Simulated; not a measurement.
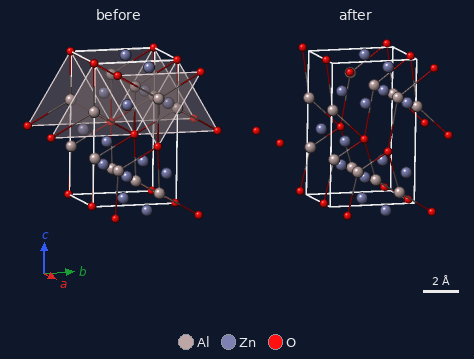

The structure of crystalline Al$_{2}$Zn$_{3}$O (a generated structure, set up in P1) (coarse preliminary run) before (left) and after (right) a relaxation, at one scale.

The picture is a polyhedral view of the cell of the calculation, repeated 2 × 1 × 1 with one cell outlined, seen slightly off an axis.

Level of theory: DFT PBE, scalar-relativistic, plane waves, PAW. Set-up: plane-wave cutoff 420 eV; k-point mesh 6 × 4 × 4; occupations gaussian; smearing width 0.2 eV; no spin polarisation; cell and atoms relaxed; force threshold 0.025 eV/Å; at most 60 steps.

Summarise the run.

Answer. The run was cut off at its time limit before the relaxation converged, so the last structure is only a point on the way. Over 3 geometry steps the energy falls by 158 meV per atom. The largest force component goes from 0.74 to 2.3 eV/Å. The pressure goes from 1.59 to −0.23 GPa. The atom that moves furthest relative to the cell is an O atom (0.59 Å along [1 −3 −1]). Largest moves by element: O 0.59 Å, Al 0.16 Å, Zn 0.11 Å. The volume changes by +2.5 %, with a 4.556 → 4.592 Å (+0.8 %), b 4.978 → 5.039 Å (+1.2 %), c 8.420 → 8.455 Å (+0.4 %), α 90.0° → 89.8°. Some distances before and after: Al–O 2.917 → 3.642 Å, Al–O 2.681 → 2.099 Å, Al–O 2.859 → 3.296 Å, Al–O 2.768 → 2.343 Å. The space group stays P1 (No. 1). The run took 6.3 min on 1 thread of Arm Neoverse V1, with other jobs on the host, peak memory 0.72 GiB.
